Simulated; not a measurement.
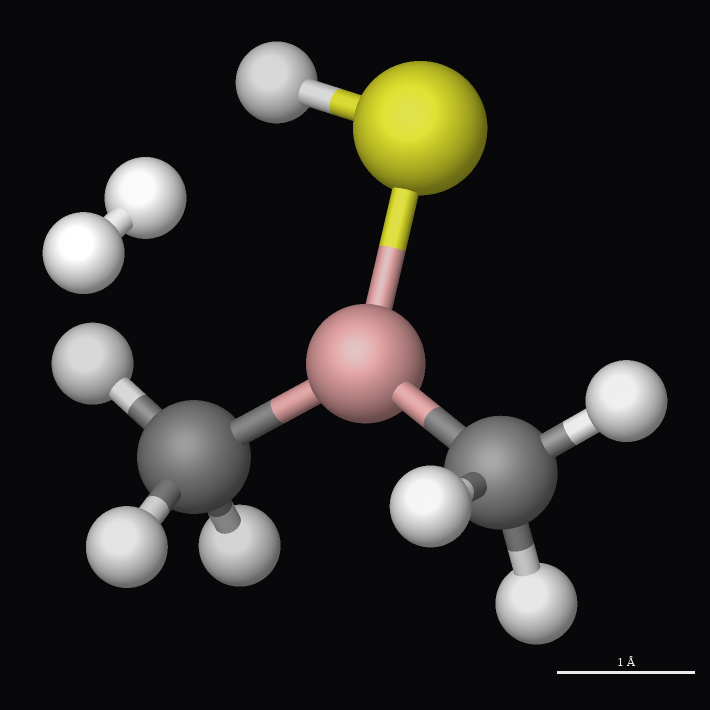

(Drawn from a calculation with the program.)

A ball-and-stick model of a molecule. Colours: boron pink, hydrogen white, carbon grey, sulfur yellow.

Question: Count the atoms of each element.

Answer: C₂H₉BS, 13 atoms: 2 carbon, 9 hydrogen, 1 boron and 1 sulfur. Judged by distances it falls into 2 fragments: C2H7BS, H2.

Question: What is the point group of this geometry?

Answer: C1.

Question: How many bonds of each kind are drawn?

Answer: 6 C–H, 2 C–B, 1 H–H, 1 B–S, 1 S–H. Sticks follow a distance rule.

Run time: the PBE0-D4/def2-TZVP run behind this (13 atoms in its input) took 66 s of wall time on 4 threads of Arm Neoverse V2. The host was shared, and the program was a development build.
